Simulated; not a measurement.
# Run report: TiNH$_{3}$ClOF, molecular dynamics (part 1 of 4)

System: TiNH$_{3}$ClOF.
Method: RKS PBE-D4/def2-SVP.

It belongs to a series of runs on one base structure; here: dynamics from the start. Figures and captions count atoms from 1; the log counts them from 0 in places.

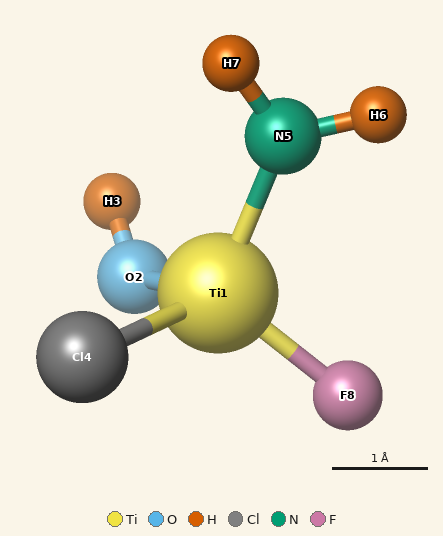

**Figure 1.** The starting structure (ball-and-stick view, seen at a tilt; atoms are numbered from 1 in the order of the input). Sticks mark near contacts.

**Input file**
```yaml
crystal:
  periodic: [false, false, false]
  atoms:
    - { symbol: Ti, position_ang: [-0.074314, -0.073831, -0.067456] }
    - { symbol: O, position_ang: [-0.190586, -0.277582, 1.706104] }
    - { symbol: H, position_ang: [-0.530235, 0.321533, 2.393024] }
    - { symbol: Cl, position_ang: [2.070712, 0.11966, -0.630145] }
    - { symbol: "N", position_ang: [-0.943191, 1.491672, -0.582718] }
    - { symbol: H, position_ang: [-1.806414, 1.516273, -1.137699] }
    - { symbol: H, position_ang: [-0.575084, 2.441053, -0.454776] }
    - { symbol: F, position_ang: [-0.897888, -1.404976, -0.859034] }
basis:
  gaussian: { orbitals: def2-SVP }
hamiltonian:
  xc: pbe
  dispersion: d4
md:
  timestep: 0.25
  n_steps: 300
  ensemble: nve
  temperature: 500.0
  initial_velocities: maxwell_boltzmann
  seed: 488284
```

Hardware: 2 threads of Arm Neoverse V2, 24 GiB of memory available, shared host.

Run as:
```bash
dft run input.yaml --threads 2 --pin off --max-ram 3072MiB --backend cpu --events-out ev --progress --plain --runs-dir out
```

**Log**
```
Engine: dft, aarch64-unknown-linux-gnu
Functional definition: PBE
  parameter kappa = 0.804
  parameter beta = 0.06672455060314922
  exchange = pbe_x(kappa = kappa, mu = beta*pi^2/3)
  correlation = pbe_c(beta = beta)
1212 factors; their error is unknown
mean field evaluation 1: about -41902.1484 eV, gradient 9.2e1 eV
mean field evaluation 2: about -41502.9423 eV, gradient 4.2e2 eV
mean field evaluation 4: about -41903.7381 eV, gradient 8.7e1 eV
mean field evaluation 8: about -41918.1293 eV, gradient 1.1e0 eV
mean field evaluation 16: about -41918.0830 eV, gradient 4.0e-3 eV
mean field -41918.08301642 eV, -1540.4611377562 hartree, gradient 8.2e-5 eV, S^2 0.000000; 0 other end points of the search recorded, 0 dependent functions left out
the calculation of the forces begins
reference -41918.08312161 eV, -1540.4611416218 hartree; 33, 33 occupied and 73, 73 virtual orbitals, 1212 factors
md step     0: t =     0.00 fs  T =   500.0 K  F+E_penalty+E_count = -41918.26952937 eV  E_kin = 0.387780 eV  conserved = -41917.88174937 eV  (31 SCF iters)
these checks for a lower state are left out or cut short: starts, cluster_reference, orbital_swaps, neighbouring_geometries, increment
1212 factors; their error is unknown
mean field -41918.07926905 eV, -1540.4610000429 hartree, gradient 1.5e-5 eV, S^2 0.000000; 0 other end points of the search recorded, 0 dependent functions left out
the calculation of the forces begins
reference -41918.07937428 eV, -1540.4610039102 hartree; 33, 33 occupied and 73, 73 virtual orbitals, 1212 factors
md step     1: t =     0.25 fs  T =   495.1 K  F+E_penalty+E_count = -41918.26576304 eV  E_kin = 0.384013 eV  conserved = -41917.88175017 eV  (34 SCF iters)
[... from here on the SCF iterations and repeated set-up lines of each step are left out, up to the last step ...]
md step     2: t =     0.50 fs  T =   480.9 K  F+E_penalty+E_count = -41918.25466624 eV  E_kin = 0.372977 eV  conserved = -41917.88168918 eV  (34 SCF iters)
md step     3: t =     0.75 fs  T =   458.7 K  F+E_penalty+E_count = -41918.23732697 eV  E_kin = 0.355759 eV  conserved = -41917.88156758 eV  (34 SCF iters)
md step     4: t =     1.00 fs  T =   431.1 K  F+E_penalty+E_count = -41918.21577357 eV  E_kin = 0.334376 eV  conserved = -41917.88139732 eV  (34 SCF iters)
md step     5: t =     1.25 fs  T =   401.7 K  F+E_penalty+E_count = -41918.19277453 eV  E_kin = 0.311572 eV  conserved = -41917.88120237 eV  (34 SCF iters)
md step     6: t =     1.50 fs  T =   374.5 K  F+E_penalty+E_count = -41918.17145482 eV  E_kin = 0.290439 eV  conserved = -41917.88101615 eV  (34 SCF iters)
md step     7: t =     1.75 fs  T =   353.2 K  F+E_penalty+E_count = -41918.15477426 eV  E_kin = 0.273900 eV  conserved = -41917.88087440 eV  (34 SCF iters)
md step     8: t =     2.00 fs  T =   340.6 K  F+E_penalty+E_count = -41918.14497615 eV  E_kin = 0.264171 eV  conserved = -41917.88080561 eV  (34 SCF iters)
md step     9: t =     2.25 fs  T =   338.2 K  F+E_penalty+E_count = -41918.14315096 eV  E_kin = 0.262329 eV  conserved = -41917.88082227 eV  (34 SCF iters)
md step    10: t =     2.50 fs  T =   345.7 K  F+E_penalty+E_count = -41918.14904466 eV  E_kin = 0.268128 eV  conserved = -41917.88091704 eV  (34 SCF iters)
md step    11: t =     2.75 fs  T =   361.2 K  F+E_penalty+E_count = -41918.16116856 eV  E_kin = 0.280103 eV  conserved = -41917.88106561 eV  (34 SCF iters)
md step    12: t =     3.00 fs  T =   381.6 K  F+E_penalty+E_count = -41918.17716833 eV  E_kin = 0.295933 eV  conserved = -41917.88123490 eV  (34 SCF iters)
md step    13: t =     3.25 fs  T =   403.5 K  F+E_penalty+E_count = -41918.19433080 eV  E_kin = 0.312938 eV  conserved = -41917.88139288 eV  (34 SCF iters)
md step    14: t =     3.50 fs  T =   423.7 K  F+E_penalty+E_count = -41918.21008262 eV  E_kin = 0.328566 eV  conserved = -41917.88151637 eV  (34 SCF iters)
md step    15: t =     3.75 fs  T =   439.4 K  F+E_penalty+E_count = -41918.22236410 eV  E_kin = 0.340771 eV  conserved = -41917.88159270 eV  (34 SCF iters)
md step    16: t =     4.00 fs  T =   449.0 K  F+E_penalty+E_count = -41918.22983224 eV  E_kin = 0.348211 eV  conserved = -41917.88162132 eV  (34 SCF iters)
md step    17: t =     4.25 fs  T =   451.7 K  F+E_penalty+E_count = -41918.23189324 eV  E_kin = 0.350285 eV  conserved = -41917.88160826 eV  (34 SCF iters)
md step    18: t =     4.50 fs  T =   447.5 K  F+E_penalty+E_count = -41918.22862003 eV  E_kin = 0.347056 eV  conserved = -41917.88156377 eV  (32 SCF iters)
md step    19: t =     4.75 fs  T =   437.2 K  F+E_penalty+E_count = -41918.22060606 eV  E_kin = 0.339108 eV  conserved = -41917.88149802 eV  (34 SCF iters)
md step    20: t =     5.00 fs  T =   422.1 K  F+E_penalty+E_count = -41918.20880867 eV  E_kin = 0.327389 eV  conserved = -41917.88142009 eV  (34 SCF iters)
md step    21: t =     5.25 fs  T =   403.7 K  F+E_penalty+E_count = -41918.19440863 eV  E_kin = 0.313072 eV  conserved = -41917.88133652 eV  (34 SCF iters)
md step    22: t =     5.50 fs  T =   383.5 K  F+E_penalty+E_count = -41918.17870058 eV  E_kin = 0.297449 eV  conserved = -41917.88125166 eV  (34 SCF iters)
md step    23: t =     5.75 fs  T =   363.4 K  F+E_penalty+E_count = -41918.16301218 eV  E_kin = 0.281842 eV  conserved = -41917.88116992 eV  (34 SCF iters)
md step    24: t =     6.00 fs  T =   345.0 K  F+E_penalty+E_count = -41918.14863627 eV  E_kin = 0.267542 eV  conserved = -41917.88109434 eV  (34 SCF iters)
md step    25: t =     6.25 fs  T =   329.8 K  F+E_penalty+E_count = -41918.13677058 eV  E_kin = 0.255742 eV  conserved = -41917.88102900 eV  (34 SCF iters)
md step    26: t =     6.50 fs  T =   319.1 K  F+E_penalty+E_count = -41918.12844819 eV  E_kin = 0.247469 eV  conserved = -41917.88097923 eV  (34 SCF iters)
md step    27: t =     6.75 fs  T =   314.0 K  F+E_penalty+E_count = -41918.12445416 eV  E_kin = 0.243504 eV  conserved = -41917.88095007 eV  (34 SCF iters)
md step    28: t =     7.00 fs  T =   315.0 K  F+E_penalty+E_count = -41918.12523686 eV  E_kin = 0.244289 eV  conserved = -41917.88094782 eV  (34 SCF iters)
md step    29: t =     7.25 fs  T =   322.1 K  F+E_penalty+E_count = -41918.13081772 eV  E_kin = 0.249841 eV  conserved = -41917.88097686 eV  (34 SCF iters)
md step    30: t =     7.50 fs  T =   334.8 K  F+E_penalty+E_count = -41918.14072550 eV  E_kin = 0.259686 eV  conserved = -41917.88103927 eV  (34 SCF iters)
md step    31: t =     7.75 fs  T =   351.8 K  F+E_penalty+E_count = -41918.15397148 eV  E_kin = 0.272838 eV  conserved = -41917.88113317 eV  (34 SCF iters)
md step    32: t =     8.00 fs  T =   371.1 K  F+E_penalty+E_count = -41918.16908628 eV  E_kin = 0.287834 eV  conserved = -41917.88125202 eV  (34 SCF iters)
md step    33: t =     8.25 fs  T =   390.5 K  F+E_penalty+E_count = -41918.18422870 eV  E_kin = 0.302844 eV  conserved = -41917.88138453 eV  (34 SCF iters)
md step    34: t =     8.50 fs  T =   407.3 K  F+E_penalty+E_count = -41918.19736798 eV  E_kin = 0.315853 eV  conserved = -41917.88151548 eV  (34 SCF iters)
md step    35: t =     8.75 fs  T =   418.9 K  F+E_penalty+E_count = -41918.20652693 eV  E_kin = 0.324900 eV  conserved = -41917.88162646 eV  (34 SCF iters)
md step    36: t =     9.00 fs  T =   423.4 K  F+E_penalty+E_count = -41918.21006556 eV  E_kin = 0.328366 eV  conserved = -41917.88169910 eV  (34 SCF iters)
md step    37: t =     9.25 fs  T =   419.4 K  F+E_penalty+E_count = -41918.20696580 eV  E_kin = 0.325248 eV  conserved = -41917.88171743 eV  (32 SCF iters)
md step    38: t =     9.50 fs  T =   406.7 K  F+E_penalty+E_count = -41918.19707155 eV  E_kin = 0.315400 eV  conserved = -41917.88167185 eV  (33 SCF iters)
md step    39: t =     9.75 fs  T =   386.4 K  F+E_penalty+E_count = -41918.18122549 eV  E_kin = 0.299663 eV  conserved = -41917.88156295 eV  (33 SCF iters)
md step    40: t =    10.00 fs  T =   360.8 K  F+E_penalty+E_count = -41918.16124574 eV  E_kin = 0.279842 eV  conserved = -41917.88140414 eV  (33 SCF iters)
md step    41: t =    10.25 fs  T =   333.3 K  F+E_penalty+E_count = -41918.13970498 eV  E_kin = 0.258483 eV  conserved = -41917.88122160 eV  (34 SCF iters)
md step    42: t =    10.50 fs  T =   307.5 K  F+E_penalty+E_count = -41918.11951753 eV  E_kin = 0.238468 eV  conserved = -41917.88104997 eV  (34 SCF iters)
md step    43: t =    10.75 fs  T =   286.9 K  F+E_penalty+E_count = -41918.10340203 eV  E_kin = 0.222478 eV  conserved = -41917.88092423 eV  (35 SCF iters)
md step    44: t =    11.00 fs  T =   274.0 K  F+E_penalty+E_count = -41918.09334462 eV  E_kin = 0.212475 eV  conserved = -41917.88086978 eV  (35 SCF iters)
md step    45: t =    11.25 fs  T =   269.9 K  F+E_penalty+E_count = -41918.09020998 eV  E_kin = 0.209315 eV  conserved = -41917.88089484 eV  (34 SCF iters)
md step    46: t =    11.50 fs  T =   274.2 K  F+E_penalty+E_count = -41918.09361418 eV  E_kin = 0.212626 eV  conserved = -41917.88098837 eV  (35 SCF iters)
md step    47: t =    11.75 fs  T =   284.9 K  F+E_penalty+E_count = -41918.10208981 eV  E_kin = 0.220965 eV  conserved = -41917.88112454 eV  (35 SCF iters)
md step    48: t =    12.00 fs  T =   299.4 K  F+E_penalty+E_count = -41918.11347760 eV  E_kin = 0.232206 eV  conserved = -41917.88127157 eV  (35 SCF iters)
md step    49: t =    12.25 fs  T =   314.6 K  F+E_penalty+E_count = -41918.12541384 eV  E_kin = 0.244013 eV  conserved = -41917.88140094 eV  (34 SCF iters)
md step    50: t =    12.50 fs  T =   327.9 K  F+E_penalty+E_count = -41918.13577521 eV  E_kin = 0.254282 eV  conserved = -41917.88149361 eV  (33 SCF iters)
md step    51: t =    12.75 fs  T =   337.1 K  F+E_penalty+E_count = -41918.14298454 eV  E_kin = 0.261443 eV  conserved = -41917.88154202 eV  (33 SCF iters)
md step    52: t =    13.00 fs  T =   341.2 K  F+E_penalty+E_count = -41918.14614393 eV  E_kin = 0.264596 eV  conserved = -41917.88154840 eV  (34 SCF iters)
md step    53: t =    13.25 fs  T =   339.7 K  F+E_penalty+E_count = -41918.14501617 eV  E_kin = 0.263495 eV  conserved = -41917.88152130 eV  (34 SCF iters)
md step    54: t =    13.50 fs  T =   333.2 K  F+E_penalty+E_count = -41918.13990555 eV  E_kin = 0.258434 eV  conserved = -41917.88147179 eV  (34 SCF iters)
md step    55: t =    13.75 fs  T =   322.5 K  F+E_penalty+E_count = -41918.13149392 eV  E_kin = 0.250084 eV  conserved = -41917.88141041 eV  (34 SCF iters)
md step    56: t =    14.00 fs  T =   308.6 K  F+E_penalty+E_count = -41918.12067780 eV  E_kin = 0.239332 eV  conserved = -41917.88134602 eV  (32 SCF iters)
md step    57: t =    14.25 fs  T =   292.9 K  F+E_penalty+E_count = -41918.10843246 eV  E_kin = 0.227148 eV  conserved = -41917.88128428 eV  (34 SCF iters)
md step    58: t =    14.50 fs  T =   276.6 K  F+E_penalty+E_count = -41918.09571720 eV  E_kin = 0.214489 eV  conserved = -41917.88122837 eV  (34 SCF iters)
md step    59: t =    14.75 fs  T =   260.8 K  F+E_penalty+E_count = -41918.08341907 eV  E_kin = 0.202240 eV  conserved = -41917.88117945 eV  (34 SCF iters)
md step    60: t =    15.00 fs  T =   246.5 K  F+E_penalty+E_count = -41918.07232731 eV  E_kin = 0.191190 eV  conserved = -41917.88113757 eV  (35 SCF iters)
md step    61: t =    15.25 fs  T =   234.7 K  F+E_penalty+E_count = -41918.06312546 eV  E_kin = 0.182023 eV  conserved = -41917.88110264 eV  (35 SCF iters)
md step    62: t =    15.50 fs  T =   226.0 K  F+E_penalty+E_count = -41918.05638716 eV  E_kin = 0.175312 eV  conserved = -41917.88107508 eV  (35 SCF iters)
md step    63: t =    15.75 fs  T =   221.1 K  F+E_penalty+E_count = -41918.05256360 eV  E_kin = 0.171507 eV  conserved = -41917.88105673 eV  (35 SCF iters)
md step    64: t =    16.00 fs  T =   220.4 K  F+E_penalty+E_count = -41918.05195297 eV  E_kin = 0.170902 eV  conserved = -41917.88105076 eV  (34 SCF iters)
md step    65: t =    16.25 fs  T =   223.8 K  F+E_penalty+E_count = -41918.05465068 eV  E_kin = 0.173589 eV  conserved = -41917.88106143 eV  (34 SCF iters)
md step    66: t =    16.50 fs  T =   231.3 K  F+E_penalty+E_count = -41918.06048627 eV  E_kin = 0.179393 eV  conserved = -41917.88109309 eV  (34 SCF iters)
md step    67: t =    16.75 fs  T =   242.2 K  F+E_penalty+E_count = -41918.06896202 eV  E_kin = 0.187814 eV  conserved = -41917.88114832 eV  (34 SCF iters)
md step    68: t =    17.00 fs  T =   255.3 K  F+E_penalty+E_count = -41918.07921759 eV  E_kin = 0.197991 eV  conserved = -41917.88122687 eV  (34 SCF iters)
md step    69: t =    17.25 fs  T =   269.1 K  F+E_penalty+E_count = -41918.09004405 eV  E_kin = 0.208720 eV  conserved = -41917.88132361 eV  (34 SCF iters)
md step    70: t =    17.50 fs  T =   281.8 K  F+E_penalty+E_count = -41918.09997108 eV  E_kin = 0.218543 eV  conserved = -41917.88142815 eV  (34 SCF iters)
md step    71: t =    17.75 fs  T =   291.3 K  F+E_penalty+E_count = -41918.10743487 eV  E_kin = 0.225910 eV  conserved = -41917.88152473 eV  (34 SCF iters)
md step    72: t =    18.00 fs  T =   295.8 K  F+E_penalty+E_count = -41918.11102007 eV  E_kin = 0.229425 eV  conserved = -41917.88159517 eV  (34 SCF iters)
md step    73: t =    18.25 fs  T =   294.1 K  F+E_penalty+E_count = -41918.10973953 eV  E_kin = 0.228118 eV  conserved = -41917.88162186 eV  (35 SCF iters)
md step    74: t =    18.50 fs  T =   285.9 K  F+E_penalty+E_count = -41918.10329799 eV  E_kin = 0.221705 eV  conserved = -41917.88159264 eV  (35 SCF iters)
md step    75: t =    18.75 fs  T =   271.8 K  F+E_penalty+E_count = -41918.09226726 eV  E_kin = 0.210762 eV  conserved = -41917.88150557 eV  (32 SCF iters)
md step    76: t =    19.00 fs  T =   253.7 K  F+E_penalty+E_count = -41918.07810228 eV  E_kin = 0.196730 eV  conserved = -41917.88137208 eV  (34 SCF iters)
md step    77: t =    19.25 fs  T =   234.3 K  F+E_penalty+E_count = -41918.06295295 eV  E_kin = 0.181736 eV  conserved = -41917.88121673 eV  (34 SCF iters)
md step    78: t =    19.50 fs  T =   216.9 K  F+E_penalty+E_count = -41918.04927887 eV  E_kin = 0.168206 eV  conserved = -41917.88107253 eV  (35 SCF iters)
md step    79: t =    19.75 fs  T =   204.2 K  F+E_penalty+E_count = -41918.03934137 eV  E_kin = 0.158369 eV  conserved = -41917.88097216 eV  (35 SCF iters)
md step    80: t =    20.00 fs  T =   198.3 K  F+E_penalty+E_count = -41918.03470422 eV  E_kin = 0.153766 eV  conserved = -41917.88093818 eV  (35 SCF iters)
md step    81: t =    20.25 fs  T =   199.7 K  F+E_penalty+E_count = -41918.03589000 eV  E_kin = 0.154914 eV  conserved = -41917.88097599 eV  (35 SCF iters)
md step    82: t =    20.50 fs  T =   207.9 K  F+E_penalty+E_count = -41918.04229648 eV  E_kin = 0.161224 eV  conserved = -41917.88107274 eV  (35 SCF iters)
md step    83: t =    20.75 fs  T =   220.7 K  F+E_penalty+E_count = -41918.05238998 eV  E_kin = 0.171188 eV  conserved = -41917.88120242 eV  (35 SCF iters)
md step    84: t =    21.00 fs  T =   235.7 K  F+E_penalty+E_count = -41918.06410016 eV  E_kin = 0.182765 eV  conserved = -41917.88133476 eV  (35 SCF iters)
md step    85: t =    21.25 fs  T =   249.9 K  F+E_penalty+E_count = -41918.07528486 eV  E_kin = 0.193841 eV  conserved = -41917.88144385 eV  (35 SCF iters)
md step    86: t =    21.50 fs  T =   261.3 K  F+E_penalty+E_count = -41918.08413494 eV  E_kin = 0.202621 eV  conserved = -41917.88151355 eV  (35 SCF iters)
md step    87: t =    21.75 fs  T =   268.1 K  F+E_penalty+E_count = -41918.08943466 eV  E_kin = 0.207896 eV  conserved = -41917.88153885 eV  (34 SCF iters)
md step    88: t =    22.00 fs  T =   269.7 K  F+E_penalty+E_count = -41918.09065435 eV  E_kin = 0.209131 eV  conserved = -41917.88152381 eV  (34 SCF iters)
md step    89: t =    22.25 fs  T =   266.2 K  F+E_penalty+E_count = -41918.08790126 eV  E_kin = 0.206423 eV  conserved = -41917.88147806 eV  (34 SCF iters)
md step    90: t =    22.50 fs  T =   258.4 K  F+E_penalty+E_count = -41918.08177990 eV  E_kin = 0.200366 eV  conserved = -41917.88141365 eV  (34 SCF iters)
md step    91: t =    22.75 fs  T =   247.4 K  F+E_penalty+E_count = -41918.07321334 eV  E_kin = 0.191872 eV  conserved = -41917.88134166 eV  (34 SCF iters)
md step    92: t =    23.00 fs  T =   234.7 K  F+E_penalty+E_count = -41918.06326905 eV  E_kin = 0.181997 eV  conserved = -41917.88127162 eV  (34 SCF iters)
md step    93: t =    23.25 fs  T =   221.5 K  F+E_penalty+E_count = -41918.05301141 eV  E_kin = 0.171801 eV  conserved = -41917.88120996 eV  (34 SCF iters)
md step    94: t =    23.50 fs  T =   209.2 K  F+E_penalty+E_count = -41918.04339471 eV  E_kin = 0.162234 eV  conserved = -41917.88116066 eV  (32 SCF iters)
```

Timing: the PBE-D4/def2-SVP dynamics run behind this (8 atoms in its input) took 11 min (wall time) on 2 threads of Arm Neoverse V2. The machine was shared with other jobs. The program was a development build.
